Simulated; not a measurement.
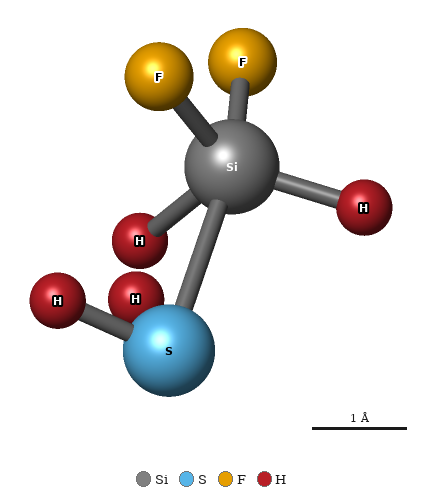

Figure 1. The starting structure (ball-and-stick view, seen at a tilt).

**Molecular dynamics, with input and output: SiH4SF2 (part 1 of 3)**

System: SiH4SF2.
Method: RKS r2SCAN/cc-pVDZ.

It belongs to a series of runs on one base structure; here: dynamics from the highest image of the converged band.

The input
```yaml
crystal:
  periodic: [false, false, false]
  atoms:
    - { symbol: Si, position_ang: [-0.355661, 0.355239, 0.486684] }
    - { symbol: S, position_ang: [1.626118, -0.818564, -0.219114] }
    - { symbol: F, position_ang: [-1.070745, -1.061488, 0.901391] }
    - { symbol: F, position_ang: [-1.740712, 1.269515, 0.41355] }
    - { symbol: H, position_ang: [0.464849, 1.215685, 1.369005] }
    - { symbol: H, position_ang: [0.467567, 0.205831, -1.107946] }
    - { symbol: H, position_ang: [-0.330869, 0.739499, -1.189184] }
    - { symbol: H, position_ang: [0.939451, -1.905716, -0.654488] }
basis:
  gaussian: { orbitals: cc-pVDZ }
hamiltonian:
  xc: r2scan
md:
  timestep: 0.5
  n_steps: 200
  ensemble: nve
  temperature: 300.0
  initial_velocities: maxwell_boltzmann
  seed: 5388
```

Hardware: 2 threads of Arm Neoverse V2, 24 GiB of memory available, shared host.

Run as:
```bash
dft run input.yaml --threads 2 --pin off --max-ram 3072MiB --backend cpu --events-out ev --progress --plain --runs-dir out
```

Log
```
Engine: dft, aarch64-unknown-linux-gnu
Functional definition: r2SCAN
  parameter k0 = 0.174
  parameter k1 = 0.065
  parameter a1 = 4.9479
  exchange = r2scan_x(k0 = k0, k1 = k1, a1 = a1)
  correlation = r2scan_c
993 factors; their error is unknown
mean field evaluation 1: about -24206.7895 eV, gradient 4.1e1 eV
mean field evaluation 2: about -24200.6325 eV, gradient 7.5e1 eV
mean field evaluation 4: about -24209.3729 eV, gradient 2.6e0 eV
mean field evaluation 8: about -24209.3869 eV, gradient 6.6e-2 eV
mean field evaluation 16: about -24209.3497 eV, gradient 4.8e-5 eV
mean field -24209.34967122 eV, -889.6771907309 hartree, gradient 4.8e-5 eV, S^2 0.000000; 0 other end points of the search recorded, 0 dependent functions left out
the calculation of the forces begins
reference -24209.34967968 eV, -889.6771910418 hartree; 26, 26 occupied and 58, 58 virtual orbitals, 993 factors
md step     0: t =     0.00 fs  T =   300.0 K  F+E_penalty+E_count = -24209.34967122 eV  E_kin = 0.232668 eV  conserved = -24209.11700323 eV  (27 SCF iters)
these checks for a lower state are left out or cut short: starts, cluster_reference, orbital_swaps, neighbouring_geometries, increment
993 factors; their error is unknown
mean field -24209.34874979 eV, -889.6771568687 hartree, gradient 7.9e-6 eV, S^2 0.000000; 0 other end points of the search recorded, 0 dependent functions left out
the calculation of the forces begins
reference -24209.34875826 eV, -889.6771571801 hartree; 26, 26 occupied and 58, 58 virtual orbitals, 993 factors
md step     1: t =     0.50 fs  T =   298.8 K  F+E_penalty+E_count = -24209.34874979 eV  E_kin = 0.231765 eV  conserved = -24209.11698496 eV  (29 SCF iters)
[... from here on the SCF iterations and repeated set-up lines of each step are left out, up to the last step ...]
md step     2: t =     1.00 fs  T =   295.2 K  F+E_penalty+E_count = -24209.34585860 eV  E_kin = 0.228919 eV  conserved = -24209.11693933 eV  (30 SCF iters)
md step     3: t =     1.50 fs  T =   289.9 K  F+E_penalty+E_count = -24209.34171811 eV  E_kin = 0.224843 eV  conserved = -24209.11687521 eV  (30 SCF iters)
md step     4: t =     2.00 fs  T =   284.4 K  F+E_penalty+E_count = -24209.33734649 eV  E_kin = 0.220543 eV  conserved = -24209.11680339 eV  (29 SCF iters)
md step     5: t =     2.50 fs  T =   280.0 K  F+E_penalty+E_count = -24209.33389297 eV  E_kin = 0.217160 eV  conserved = -24209.11673341 eV  (30 SCF iters)
md step     6: t =     3.00 fs  T =   278.3 K  F+E_penalty+E_count = -24209.33248102 eV  E_kin = 0.215808 eV  conserved = -24209.11667334 eV  (30 SCF iters)
md step     7: t =     3.50 fs  T =   280.4 K  F+E_penalty+E_count = -24209.33407921 eV  E_kin = 0.217450 eV  conserved = -24209.11662880 eV  (30 SCF iters)
md step     8: t =     4.00 fs  T =   287.3 K  F+E_penalty+E_count = -24209.33941293 eV  E_kin = 0.222811 eV  conserved = -24209.11660234 eV  (29 SCF iters)
md step     9: t =     4.50 fs  T =   299.6 K  F+E_penalty+E_count = -24209.34892220 eV  E_kin = 0.232328 eV  conserved = -24209.11659387 eV  (29 SCF iters)
md step    10: t =     5.00 fs  T =   317.4 K  F+E_penalty+E_count = -24209.36276342 eV  E_kin = 0.246162 eV  conserved = -24209.11660156 eV  (30 SCF iters)
md step    11: t =     5.50 fs  T =   340.7 K  F+E_penalty+E_count = -24209.38084744 eV  E_kin = 0.264226 eV  conserved = -24209.11662164 eV  (29 SCF iters)
md step    12: t =     6.00 fs  T =   369.1 K  F+E_penalty+E_count = -24209.40290556 eV  E_kin = 0.286255 eV  conserved = -24209.11665035 eV  (29 SCF iters)
md step    13: t =     6.50 fs  T =   402.1 K  F+E_penalty+E_count = -24209.42856204 eV  E_kin = 0.311877 eV  conserved = -24209.11668473 eV  (29 SCF iters)
md step    14: t =     7.00 fs  T =   439.3 K  F+E_penalty+E_count = -24209.45739164 eV  E_kin = 0.340666 eV  conserved = -24209.11672570 eV  (29 SCF iters)
md step    15: t =     7.50 fs  T =   479.8 K  F+E_penalty+E_count = -24209.48892753 eV  E_kin = 0.372148 eV  conserved = -24209.11677910 eV  (29 SCF iters)
md step    16: t =     8.00 fs  T =   523.2 K  F+E_penalty+E_count = -24209.52259319 eV  E_kin = 0.405735 eV  conserved = -24209.11685776 eV  (29 SCF iters)
md step    17: t =     8.50 fs  T =   568.1 K  F+E_penalty+E_count = -24209.55754021 eV  E_kin = 0.440561 eV  conserved = -24209.11697913 eV  (29 SCF iters)
md step    18: t =     9.00 fs  T =   612.8 K  F+E_penalty+E_count = -24209.59242145 eV  E_kin = 0.475263 eV  conserved = -24209.11715803 eV  (27 SCF iters)
md step    19: t =     9.50 fs  T =   654.8 K  F+E_penalty+E_count = -24209.62519989 eV  E_kin = 0.507806 eV  conserved = -24209.11739346 eV  (28 SCF iters)
md step    20: t =    10.00 fs  T =   690.5 K  F+E_penalty+E_count = -24209.65320497 eV  E_kin = 0.535556 eV  conserved = -24209.11764892 eV  (28 SCF iters)
md step    21: t =    10.50 fs  T =   716.7 K  F+E_penalty+E_count = -24209.67370432 eV  E_kin = 0.555867 eV  conserved = -24209.11783710 eV  (30 SCF iters)
md step    22: t =    11.00 fs  T =   731.5 K  F+E_penalty+E_count = -24209.68517149 eV  E_kin = 0.567338 eV  conserved = -24209.11783356 eV  (29 SCF iters)
md step    23: t =    11.50 fs  T =   736.8 K  F+E_penalty+E_count = -24209.68901081 eV  E_kin = 0.571470 eV  conserved = -24209.11754118 eV  (28 SCF iters)
md step    24: t =    12.00 fs  T =   739.8 K  F+E_penalty+E_count = -24209.69077394 eV  E_kin = 0.573782 eV  conserved = -24209.11699186 eV  (29 SCF iters)
md step    25: t =    12.50 fs  T =   751.8 K  F+E_penalty+E_count = -24209.69945572 eV  E_kin = 0.583047 eV  conserved = -24209.11640916 eV  (28 SCF iters)
md step    26: t =    13.00 fs  T =   783.9 K  F+E_penalty+E_count = -24209.72411257 eV  E_kin = 0.607990 eV  conserved = -24209.11612252 eV  (29 SCF iters)
md step    27: t =    13.50 fs  T =   841.7 K  F+E_penalty+E_count = -24209.76914480 eV  E_kin = 0.652806 eV  conserved = -24209.11633897 eV  (29 SCF iters)
md step    28: t =    14.00 fs  T =   921.2 K  F+E_penalty+E_count = -24209.83142084 eV  E_kin = 0.714444 eV  conserved = -24209.11697710 eV  (29 SCF iters)
md step    29: t =    14.50 fs  T =  1010.6 K  F+E_penalty+E_count = -24209.90151229 eV  E_kin = 0.783779 eV  conserved = -24209.11773284 eV  (28 SCF iters)
md step    30: t =    15.00 fs  T =  1095.7 K  F+E_penalty+E_count = -24209.96812009 eV  E_kin = 0.849818 eV  conserved = -24209.11830250 eV  (29 SCF iters)
md step    31: t =    15.50 fs  T =  1165.6 K  F+E_penalty+E_count = -24210.02255179 eV  E_kin = 0.904000 eV  conserved = -24209.11855153 eV  (29 SCF iters)
md step    32: t =    16.00 fs  T =  1215.0 K  F+E_penalty+E_count = -24210.06084812 eV  E_kin = 0.942335 eV  conserved = -24209.11851343 eV  (26 SCF iters)
md step    33: t =    16.50 fs  T =  1244.5 K  F+E_penalty+E_count = -24210.08344968 eV  E_kin = 0.965156 eV  conserved = -24209.11829378 eV  (26 SCF iters)
md step    34: t =    17.00 fs  T =  1258.0 K  F+E_penalty+E_count = -24210.09366023 eV  E_kin = 0.975662 eV  conserved = -24209.11799801 eV  (26 SCF iters)
md step    35: t =    17.50 fs  T =  1261.5 K  F+E_penalty+E_count = -24210.09608161 eV  E_kin = 0.978390 eV  conserved = -24209.11769179 eV  (26 SCF iters)
md step    36: t =    18.00 fs  T =  1261.2 K  F+E_penalty+E_count = -24210.09555233 eV  E_kin = 0.978139 eV  conserved = -24209.11741309 eV  (25 SCF iters)
md step    37: t =    18.50 fs  T =  1262.8 K  F+E_penalty+E_count = -24210.09654254 eV  E_kin = 0.979369 eV  conserved = -24209.11717363 eV  (25 SCF iters)
md step    38: t =    19.00 fs  T =  1271.2 K  F+E_penalty+E_count = -24210.10288435 eV  E_kin = 0.985894 eV  conserved = -24209.11699006 eV  (28 SCF iters)
md step    39: t =    19.50 fs  T =  1290.3 K  F+E_penalty+E_count = -24210.11753864 eV  E_kin = 1.000673 eV  conserved = -24209.11686579 eV  (25 SCF iters)
md step    40: t =    20.00 fs  T =  1322.4 K  F+E_penalty+E_count = -24210.14243396 eV  E_kin = 1.025611 eV  conserved = -24209.11682326 eV  (27 SCF iters)
md step    41: t =    20.50 fs  T =  1368.5 K  F+E_penalty+E_count = -24210.17822108 eV  E_kin = 1.061359 eV  conserved = -24209.11686179 eV  (26 SCF iters)
md step    42: t =    21.00 fs  T =  1427.5 K  F+E_penalty+E_count = -24210.22411937 eV  E_kin = 1.107114 eV  conserved = -24209.11700503 eV  (26 SCF iters)
md step    43: t =    21.50 fs  T =  1496.4 K  F+E_penalty+E_count = -24210.27775991 eV  E_kin = 1.160527 eV  conserved = -24209.11723281 eV  (27 SCF iters)
md step    44: t =    22.00 fs  T =  1570.2 K  F+E_penalty+E_count = -24210.33529542 eV  E_kin = 1.217756 eV  conserved = -24209.11753928 eV  (26 SCF iters)
md step    45: t =    22.50 fs  T =  1642.4 K  F+E_penalty+E_count = -24210.39166199 eV  E_kin = 1.273788 eV  conserved = -24209.11787362 eV  (26 SCF iters)
md step    46: t =    23.00 fs  T =  1706.0 K  F+E_penalty+E_count = -24210.44130794 eV  E_kin = 1.323144 eV  conserved = -24209.11816409 eV  (26 SCF iters)
md step    47: t =    23.50 fs  T =  1754.9 K  F+E_penalty+E_count = -24210.47930886 eV  E_kin = 1.360995 eV  conserved = -24209.11831398 eV  (25 SCF iters)
md step    48: t =    24.00 fs  T =  1785.3 K  F+E_penalty+E_count = -24210.50282902 eV  E_kin = 1.384599 eV  conserved = -24209.11822965 eV  (25 SCF iters)
md step    49: t =    24.50 fs  T =  1798.3 K  F+E_penalty+E_count = -24210.51252003 eV  E_kin = 1.394653 eV  conserved = -24209.11786682 eV  (25 SCF iters)
md step    50: t =    25.00 fs  T =  1799.7 K  F+E_penalty+E_count = -24210.51310275 eV  E_kin = 1.395800 eV  conserved = -24209.11730264 eV  (26 SCF iters)
md step    51: t =    25.50 fs  T =  1799.3 K  F+E_penalty+E_count = -24210.51222735 eV  E_kin = 1.395479 eV  conserved = -24209.11674816 eV  (25 SCF iters)
md step    52: t =    26.00 fs  T =  1806.4 K  F+E_penalty+E_count = -24210.51747099 eV  E_kin = 1.401010 eV  conserved = -24209.11646106 eV  (24 SCF iters)
md step    53: t =    26.50 fs  T =  1825.9 K  F+E_penalty+E_count = -24210.53267855 eV  E_kin = 1.416079 eV  conserved = -24209.11659994 eV  (24 SCF iters)
md step    54: t =    27.00 fs  T =  1855.0 K  F+E_penalty+E_count = -24210.55577752 eV  E_kin = 1.438677 eV  conserved = -24209.11710091 eV  (25 SCF iters)
md step    55: t =    27.50 fs  T =  1885.1 K  F+E_penalty+E_count = -24210.57969090 eV  E_kin = 1.461975 eV  conserved = -24209.11771557 eV  (25 SCF iters)
md step    56: t =    28.00 fs  T =  1905.3 K  F+E_penalty+E_count = -24210.59584081 eV  E_kin = 1.477671 eV  conserved = -24209.11817019 eV  (25 SCF iters)
md step    57: t =    28.50 fs  T =  1908.0 K  F+E_penalty+E_count = -24210.59805627 eV  E_kin = 1.479747 eV  conserved = -24209.11830908 eV  (26 SCF iters)
md step    58: t =    29.00 fs  T =  1891.2 K  F+E_penalty+E_count = -24210.58484448 eV  E_kin = 1.466712 eV  conserved = -24209.11813250 eV  (25 SCF iters)
md step    59: t =    29.50 fs  T =  1858.8 K  F+E_penalty+E_count = -24210.55938068 eV  E_kin = 1.441622 eV  conserved = -24209.11775839 eV  (25 SCF iters)
md step    60: t =    30.00 fs  T =  1818.6 K  F+E_penalty+E_count = -24210.52780571 eV  E_kin = 1.410470 eV  conserved = -24209.11733553 eV  (27 SCF iters)
md step    61: t =    30.50 fs  T =  1779.4 K  F+E_penalty+E_count = -24210.49699316 eV  E_kin = 1.380009 eV  conserved = -24209.11698420 eV  (26 SCF iters)
md step    62: t =    31.00 fs  T =  1748.4 K  F+E_penalty+E_count = -24210.47271652 eV  E_kin = 1.355952 eV  conserved = -24209.11676487 eV  (27 SCF iters)
md step    63: t =    31.50 fs  T =  1730.4 K  F+E_penalty+E_count = -24210.45869406 eV  E_kin = 1.342015 eV  conserved = -24209.11667877 eV  (26 SCF iters)
md step    64: t =    32.00 fs  T =  1727.6 K  F+E_penalty+E_count = -24210.45651689 eV  E_kin = 1.339826 eV  conserved = -24209.11669128 eV  (26 SCF iters)
md step    65: t =    32.50 fs  T =  1739.9 K  F+E_penalty+E_count = -24210.46613658 eV  E_kin = 1.349377 eV  conserved = -24209.11675978 eV  (26 SCF iters)
md step    66: t =    33.00 fs  T =  1766.0 K  F+E_penalty+E_count = -24210.48649326 eV  E_kin = 1.369637 eV  conserved = -24209.11685578 eV  (26 SCF iters)
md step    67: t =    33.50 fs  T =  1803.8 K  F+E_penalty+E_count = -24210.51595418 eV  E_kin = 1.398981 eV  conserved = -24209.11697294 eV  (26 SCF iters)
md step    68: t =    34.00 fs  T =  1850.7 K  F+E_penalty+E_count = -24210.55243255 eV  E_kin = 1.435308 eV  conserved = -24209.11712435 eV  (25 SCF iters)
md step    69: t =    34.50 fs  T =  1903.0 K  F+E_penalty+E_count = -24210.59324088 eV  E_kin = 1.475916 eV  conserved = -24209.11732536 eV  (27 SCF iters)
md step    70: t =    35.00 fs  T =  1956.4 K  F+E_penalty+E_count = -24210.63489469 eV  E_kin = 1.517314 eV  conserved = -24209.11758080 eV  (25 SCF iters)
md step    71: t =    35.50 fs  T =  2005.3 K  F+E_penalty+E_count = -24210.67309592 eV  E_kin = 1.555228 eV  conserved = -24209.11786765 eV  (25 SCF iters)
md step    72: t =    36.00 fs  T =  2043.7 K  F+E_penalty+E_count = -24210.70313373 eV  E_kin = 1.585011 eV  conserved = -24209.11812270 eV  (25 SCF iters)
md step    73: t =    36.50 fs  T =  2066.4 K  F+E_penalty+E_count = -24210.72087290 eV  E_kin = 1.602626 eV  conserved = -24209.11824658 eV  (26 SCF iters)
md step    74: t =    37.00 fs  T =  2071.0 K  F+E_penalty+E_count = -24210.72427415 eV  E_kin = 1.606149 eV  conserved = -24209.11812506 eV  (25 SCF iters)
md step    75: t =    37.50 fs  T =  2059.6 K  F+E_penalty+E_count = -24210.71502649 eV  E_kin = 1.597324 eV  conserved = -24209.11770285 eV  (25 SCF iters)
md step    76: t =    38.00 fs  T =  2040.1 K  F+E_penalty+E_count = -24210.69930428 eV  E_kin = 1.582253 eV  conserved = -24209.11705117 eV  (25 SCF iters)
md step    77: t =    38.50 fs  T =  2024.6 K  F+E_penalty+E_count = -24210.68659944 eV  E_kin = 1.570194 eV  conserved = -24209.11640583 eV  (25 SCF iters)
md step    78: t =    39.00 fs  T =  2024.6 K  F+E_penalty+E_count = -24210.68624521 eV  E_kin = 1.570172 eV  conserved = -24209.11607350 eV  (24 SCF iters)
md step    79: t =    39.50 fs  T =  2045.9 K  F+E_penalty+E_count = -24210.70298839 eV  E_kin = 1.586742 eV  conserved = -24209.11624611 eV  (24 SCF iters)
md step    80: t =    40.00 fs  T =  2085.5 K  F+E_penalty+E_count = -24210.73426099 eV  E_kin = 1.617399 eV  conserved = -24209.11686249 eV  (24 SCF iters)
md step    81: t =    40.50 fs  T =  2131.9 K  F+E_penalty+E_count = -24210.77105387 eV  E_kin = 1.653403 eV  conserved = -24209.11765054 eV  (25 SCF iters)
md step    82: t =    41.00 fs  T =  2170.7 K  F+E_penalty+E_count = -24210.80182308 eV  E_kin = 1.683517 eV  conserved = -24209.11830639 eV  (26 SCF iters)
md step    83: t =    41.50 fs  T =  2189.8 K  F+E_penalty+E_count = -24210.81694940 eV  E_kin = 1.698307 eV  conserved = -24209.11864264 eV  (25 SCF iters)
md step    84: t =    42.00 fs  T =  2182.9 K  F+E_penalty+E_count = -24210.81156421 eV  E_kin = 1.692936 eV  conserved = -24209.11862808 eV  (25 SCF iters)
md step    85: t =    42.50 fs  T =  2150.5 K  F+E_penalty+E_count = -24210.78614515 eV  E_kin = 1.667815 eV  conserved = -24209.11833046 eV  (25 SCF iters)
md step    86: t =    43.00 fs  T =  2098.7 K  F+E_penalty+E_count = -24210.74554995 eV  E_kin = 1.627691 eV  conserved = -24209.11785941 eV  (25 SCF iters)
md step    87: t =    43.50 fs  T =  2037.3 K  F+E_penalty+E_count = -24210.69735656 eV  E_kin = 1.580028 eV  conserved = -24209.11732905 eV  (26 SCF iters)
md step    88: t =    44.00 fs  T =  1977.0 K  F+E_penalty+E_count = -24210.65008784 eV  E_kin = 1.533247 eV  conserved = -24209.11684120 eV  (25 SCF iters)
md step    89: t =    44.50 fs  T =  1927.8 K  F+E_penalty+E_count = -24210.61158629 eV  E_kin = 1.495107 eV  conserved = -24209.11647894 eV  (25 SCF iters)
md step    90: t =    45.00 fs  T =  1897.2 K  F+E_penalty+E_count = -24210.58770023 eV  E_kin = 1.471407 eV  conserved = -24209.11629316 eV  (26 SCF iters)
md step    91: t =    45.50 fs  T =  1889.2 K  F+E_penalty+E_count = -24210.58146456 eV  E_kin = 1.465168 eV  conserved = -24209.11629639 eV  (27 SCF iters)
md step    92: t =    46.00 fs  T =  1903.7 K  F+E_penalty+E_count = -24210.59288034 eV  E_kin = 1.476415 eV  conserved = -24209.11646509 eV  (26 SCF iters)
md step    93: t =    46.50 fs  T =  1937.3 K  F+E_penalty+E_count = -24210.61925686 eV  E_kin = 1.502503 eV  conserved = -24209.11675397 eV  (26 SCF iters)
md step    94: t =    47.00 fs  T =  1984.1 K  F+E_penalty+E_count = -24210.65590599 eV  E_kin = 1.538792 eV  conserved = -24209.11711441 eV  (25 SCF iters)
md step    95: t =    47.50 fs  T =  2036.5 K  F+E_penalty+E_count = -24210.69692010 eV  E_kin = 1.579415 eV  conserved = -24209.11750492 eV  (26 SCF iters)
md step    96: t =    48.00 fs  T =  2086.2 K  F+E_penalty+E_count = -24210.73586926 eV  E_kin = 1.617980 eV  conserved = -24209.11788902 eV  (25 SCF iters)
md step    97: t =    48.50 fs  T =  2125.2 K  F+E_penalty+E_count = -24210.76643564 eV  E_kin = 1.648212 eV  conserved = -24209.11822352 eV  (25 SCF iters)
md step    98: t =    49.00 fs  T =  2146.5 K  F+E_penalty+E_count = -24210.78316780 eV  E_kin = 1.664728 eV  conserved = -24209.11843985 eV  (25 SCF iters)
md step    99: t =    49.50 fs  T =  2145.7 K  F+E_penalty+E_count = -24210.78257995 eV  E_kin = 1.664138 eV  conserved = -24209.11844227 eV  (25 SCF iters)
md step   100: t =    50.00 fs  T =  2122.9 K  F+E_penalty+E_count = -24210.76458485 eV  E_kin = 1.646441 eV  conserved = -24209.11814386 eV  (25 SCF iters)
md step   101: t =    50.50 fs  T =  2083.9 K  F+E_penalty+E_count = -24210.73371693 eV  E_kin = 1.616181 eV  conserved = -24209.11753628 eV  (25 SCF iters)
md step   102: t =    51.00 fs  T =  2040.3 K  F+E_penalty+E_count = -24210.69911525 eV  E_kin = 1.582352 eV  conserved = -24209.11676349 eV  (25 SCF iters)
md step   103: t =    51.50 fs  T =  2006.5 K  F+E_penalty+E_count = -24210.67227898 eV  E_kin = 1.556165 eV  conserved = -24209.11611447 eV  (26 SCF iters)
md step   104: t =    52.00 fs  T =  1994.6 K  F+E_penalty+E_count = -24210.66279156 eV  E_kin = 1.546907 eV  conserved = -24209.11588488 eV  (24 SCF iters)
md step   105: t =    52.50 fs  T =  2008.7 K  F+E_penalty+E_count = -24210.67405538 eV  E_kin = 1.557875 eV  conserved = -24209.11617996 eV  (25 SCF iters)
md step   106: t =    53.00 fs  T =  2043.6 K  F+E_penalty+E_count = -24210.70178565 eV  E_kin = 1.584949 eV  conserved = -24209.11683666 eV  (25 SCF iters)
md step   107: t =    53.50 fs  T =  2087.3 K  F+E_penalty+E_count = -24210.73634066 eV  E_kin = 1.618798 eV  conserved = -24209.11754222 eV  (25 SCF iters)
```

Time and hardware: the r2SCAN/cc-pVDZ dynamics run behind this (8 atoms in its input) needed 6.6 min of wall time on 2 threads of Arm Neoverse V2. The machine was shared, so the time is rough. The program was a development build.
